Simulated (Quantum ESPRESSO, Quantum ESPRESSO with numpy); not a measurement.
# What limits the mobility in CsH (invented, h-BN type), part 2 of 2

Aim: how strongly do carriers in CsH (invented, h-BN type) couple to the lattice, and what mobility can be expected? The cell was relaxed beforehand at this level; its volume lies 19.3 % under that of the starting entry.

Quantum ESPRESSO 7.5; DFT LDA, scalar-relativistic, plane waves, PseudoDojo stringent norm-conserving pseudopotentials.

So far. Step 3 (Effective masses): The refined gap is 2.544 eV, 13 meV under the value on the ground-state mesh, which misses an extremum. Spin–orbit coupling is left out, and with these heavy atoms it can move the edges and change the masses. Step 4 (Deformation potentials): One per cent more volume, by uniform scaling, moves the gap of 2.54 eV by +9 meV.

### Step 9. Models fed with these numbers

The masses and dielectric data now enter closed formulas: Feynman's polaron for polar coupling, and, with the potentials and the stiffness, relaxation times for acoustic, polar and impurity scattering.

This step: DFT LDA, scalar-relativistic, plane waves, PseudoDojo stringent norm-conserving pseudopotentials (Quantum ESPRESSO with numpy post-processing).

This step gave:

```yaml
froehlich_estimate_of_the_gap_shift: -471 meV, zero-point, weak-coupling estimate
```

Parabolic valleys; elastic rates added, polar scattering with in-scattering (Rode's ladder). Electrons at 300 K, model:

| n = N_ionised (cm^-3) | mobility (cm²/Vs) | \|S\| (uV/K) | conductivity (S/cm) | power factor (uW/cm K²) |
| --- | --- | --- | --- | --- |
| 1.00e15 | 33.8 | 1370 | 0.00541 | 0.0102 |
| 1.00e16 | 33.2 | 1172 | 0.0532 | 0.0732 |
| 1.00e17 | 30.3 | 979 | 0.486 | 0.466 |
| 1.00e18 | 21.7 | 792 | 3.47 | 2.18 |
| 1.00e19 | 11.6 | 603 | 18.5 | 6.75 |
| 1.00e20 | 10.1 | 389 | 161 | 24.4 |

Parabolic valleys; elastic rates added, polar scattering with in-scattering (Rode's ladder). Holes at 300 K, model:

| n = N_ionised (cm^-3) | mobility (cm²/Vs) | \|S\| (uV/K) | conductivity (S/cm) | power factor (uW/cm K²) |
| --- | --- | --- | --- | --- |
| 1.00e15 | 73 | 1209 | 0.0117 | 0.0171 |
| 1.00e16 | 71 | 1013 | 0.114 | 0.117 |
| 1.00e17 | 61.6 | 821 | 0.986 | 0.664 |
| 1.00e18 | 38.6 | 635 | 6.19 | 2.49 |
| 1.00e19 | 19.6 | 441 | 31.4 | 6.09 |
| 1.00e20 | 18.1 | 227 | 290 | 15 |

Isotropic Froehlich model, one effective LO mode; binding, v, w, mass and radius near 0 K, while the mobility takes v and w at 300 K. Polarons, by row:

| carrier | Froehlich alpha | alpha hw (meV) | Feynman binding energy (meV) | v | w | model mass v²/w² (band masses) | radius (Å) | Hellwarth mobility at 300 K (cm²/Vs) |
| --- | --- | --- | --- | --- | --- | --- | --- | --- |
| electron | 2.98 | 267 | 280 | 3.38 | 2.51 | 1.82 | 6.02 | 7.35 |
| hole | 2.28 | 204 | 212 | 3.25 | 2.62 | 1.53 | 9.13 | 16 |

300 K, model. Table of mobility by carriers; values in cm²/Vs:

| carriers (cm^-3) | electron, mobility | hole, mobility |
| --- | --- | --- |
| 1.0e15 | 33.8 | 73 |
| 1.0e16 | 33.2 | 71 |
| 1.0e17 | 30.3 | 61.6 |
| 1.0e18 | 21.7 | 38.6 |
| 1.0e19 | 11.6 | 19.6 |
| 1.0e20 | 10.1 | 18.1 |

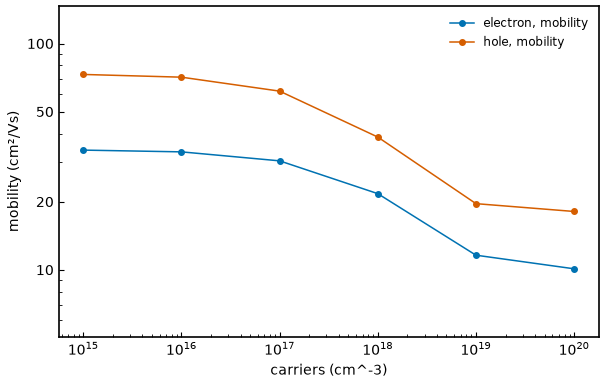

Mobility, plotted against carriers.

Models at n = N_ionised = 1e16 cm^-3; no intervalley or optical deformation scattering. The electron mobility by temperature; values in cm²/Vs:

| temperature (K) | Hellwarth polaron | acoustic | polar optical | impurity | total |
| --- | --- | --- | --- | --- | --- |
| 100 | 2940 | 896 | 48200 | 1600 | 419 |
| 150 | 133 | 488 | 1570 | 2620 | 264 |
| 200 | 30.2 | 317 | 276 | 3740 | 126 |
| 300 | 7.35 | 172 | 44.1 | 6240 | 33.2 |
| 400 | 3.77 | 112 | 16.4 | 9020 | 13.9 |
| 500 | 2.58 | 80.2 | 8.77 | 12000 | 7.76 |
| 700 | 1.72 | 48.4 | 4.26 | 18600 | 3.89 |

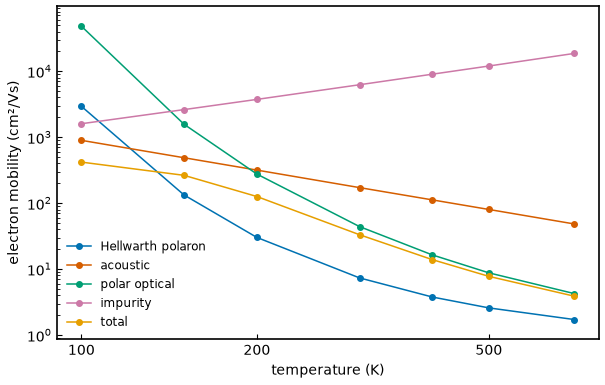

Electron mobility against temperature.

Models at n = N_ionised = 1e16 cm^-3; no intervalley or optical deformation scattering. Hole mobility against temperature; values in cm²/Vs:

| temperature (K) | Hellwarth polaron | acoustic | polar optical | impurity | total |
| --- | --- | --- | --- | --- | --- |
| 100 | 6370 | 5370 | 87600 | 1860 | 1070 |
| 150 | 288 | 2930 | 2850 | 3010 | 766 |
| 200 | 65.5 | 1900 | 501 | 4280 | 321 |
| 300 | 16 | 1030 | 80.2 | 7080 | 71 |
| 400 | 8.22 | 672 | 29.7 | 10200 | 27.9 |
| 500 | 5.6 | 481 | 15.9 | 13600 | 15.3 |
| 700 | 3.68 | 290 | 7.74 | 20900 | 7.51 |

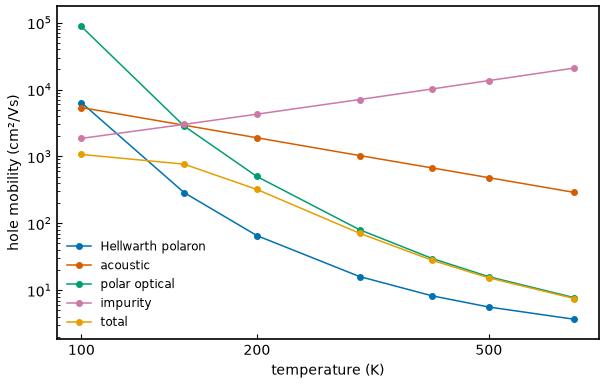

Hole mobility, plotted against temperature.

Formulas: α = (e²/4πε₀ħ)(1/ε∞ − 1/ε₀)√(m/2ħω) with the density-of-states mass of one valley; Feynman's variational v and w at temperature (Ōsaka), with Hellwarth's mobility on the conductivity mass; acoustic rate ∝ D² kT g(E)/C; Brooks–Herring impurities; elastic rates added at each energy, and the polar term solved with its in-scattering on Rode's ladder of energies E ± ħω; hydrogenic level 13.6 eV · m/ε₀² on the conductivity mass. The relaxation-time rows were computed again from the same inputs, since a first pass had left out the in-scattering and read low.

The models took:

| Property | Result |
| --- | --- |
| masses from | DFT LDA, scalar-relativistic, plane waves, PseudoDojo stringent norm-conserving pseudopotentials  |
| coupling from | DFT LDA, scalar-relativistic, plane waves, PseudoDojo stringent norm-conserving pseudopotentials  |
| ε∞ | 3.043  |
| ε static | 5.877  |
| LO energy | 89.41 meV, effective (Hellwarth-Biaggio B) |
| longitudinal modulus | 18.5 GPa |
| potential reference | deepest semicore band  |
| electron DOS mass | 2.33 m_e, one valley and band |
| electron conductivity mass | 1.64 m_e |
| electron valleys or bands | 12  |
| electron deformation potential | 1.06 eV (0.5 at least) |
| hole DOS mass | 1.37 m_e, one valley and band |
| hole conductivity mass | 1.18 m_e |
| hole valleys or bands | 4  |
| hole deformation potential | 0.76 eV (0.5 at least) |

### Step 10. What came out

```json
{
  "electron polaron": "α = 2.98, binding 280 meV, Hellwarth mobility (polar modes) 7.35 cm²/Vs at 300 K",
  "hole polaron": "α = 2.28, binding 212 meV, Hellwarth mobility (polar modes) 16 cm²/Vs at 300 K",
  "electron mobility, model, 300 K, 1e17 cm⁻³": "30.3 cm²/Vs",
  "hole mobility, model, 300 K, 1e17 cm⁻³": "61.6 cm²/Vs",
  "Fröhlich estimate of the gap shift": "-471 meV, zero-point, weak-coupling estimate"
}
```

What this shows: The relaxation-time mobilities include in-scattering, computed again from the inputs after a first pass without it. Both carriers couple with intermediate strength, and form large polarons of raised mass. The continuum model cannot tell whether a carrier traps itself on a few atoms, as holes do in many halides and oxides. Two models stand side by side: the polaron model dresses the carrier and counts polar modes alone, while the relaxation-time model keeps the bare mass and adds acoustic and impurity scattering, so their mobilities need not agree. Hellwarth's formula also reads low where kT is well under the phonon energy, by about 3kT/2ħω. For electrons at 300 K and 1e16 cm⁻³ the polar optical scattering limits the model's mobility. For holes at 300 K and 1e16 cm⁻³ the polar optical scattering limits the model's mobility. The pressure coefficient in the table follows from the strain along each axis, since pressure strains this cell unevenly. The masses differ strongly by direction, which one averaged mobility hides. These are closed-form models on parabolic, isotropic bands, good for trends. They leave out intervalley, optical deformation and piezoelectric scattering, so where polar coupling is weak the mobilities can be several times too high, for holes up to ten times. Semilocal functionals usually give gaps that are too small, and light masses that are too light along with them. Spin–orbit coupling is left out, which can shift and split bands of the heavier elements. The structure was built on a prototype and is not known to exist; its stability against other structures was not tested. Below cubic symmetry pressure strains the axes unequally, so the pressure coefficient is built from the potentials along the axes and differs from −a/B.

Measured cost of this study's runs, whether or not they are used above (LDA, CsH, 4 atoms, cutoff 74 Ry), on shared hosts:

| program | run | k-mesh | hardware | runs | wall time |
| --- | --- | --- | --- | --- | --- |
| Quantum ESPRESSO's pw.x | SCF | 6×6×4 | 4 MPI ranks of Arm Neoverse V2 | 1 | 17 s |
| Quantum ESPRESSO's pw.x | bands at fixed density | – | 4 MPI ranks of Arm Neoverse V2 | 1 | 1.7 min |
| Quantum ESPRESSO's ph.x | phonons by linear response | 6×6×4 | 4 MPI ranks of Arm Neoverse V2 | 1 | 5.2 min |
| Quantum ESPRESSO's dynmat.x | zone-centre modes, IR and Raman | 6×6×4 | 1 thread of Arm Neoverse V2 | 3 | 0.47 s each |

Each time is that of one step. Some steps read the files of earlier runs, which need not all be listed here.

[Launcher and loader lines and one remark on files are left out of these logs.]

[Logs are printed without paths, hosts, clocks, repeated set-up lines and the standing remarks that a program may print on its own settings, such as how far it seeks lower states.]

[Hosts, paths, dates, database ids (printed as entryN), source tags and the programs' standing remarks are cut or masked in the printed files.]
